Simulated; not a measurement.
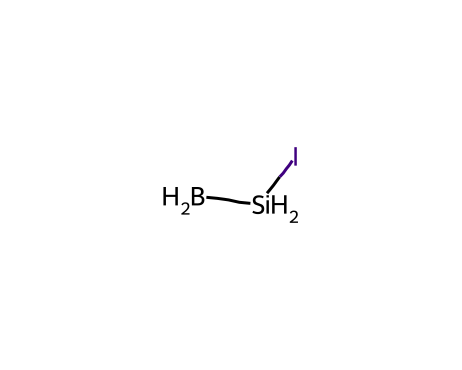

Structural formula above. Computed geometry: PBE0-D4/def2-TZVP optimisation. No frequency run is at hand to confirm it as a minimum.

What does the molecule look like in three dimensions?

It has 7 atoms: 1 boron, 4 hydrogen, 1 iodine and 1 silicon (BH₄ISi). SMILES: `B[SiH2]I`. It has no ring. Among its groups: Si–H bond, B–H bond. The point group is Cs. Coordination: 1 B trigonal planar; 1 Si tetrahedral.

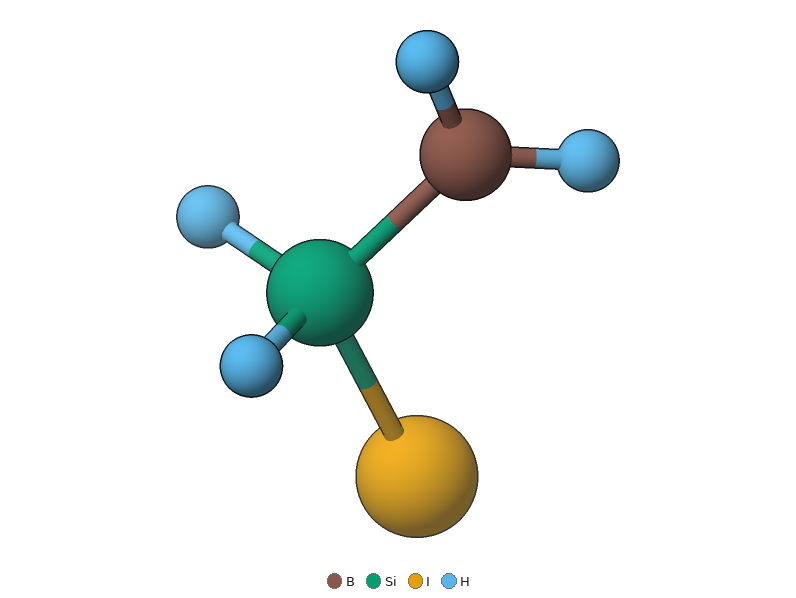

Cost: the PBE0-D4/def2-TZVP relaxation behind this (7 atoms in its input) needed 23 s of wall time on 2 threads of Arm Neoverse V2. The host was shared, and the program was a development build.
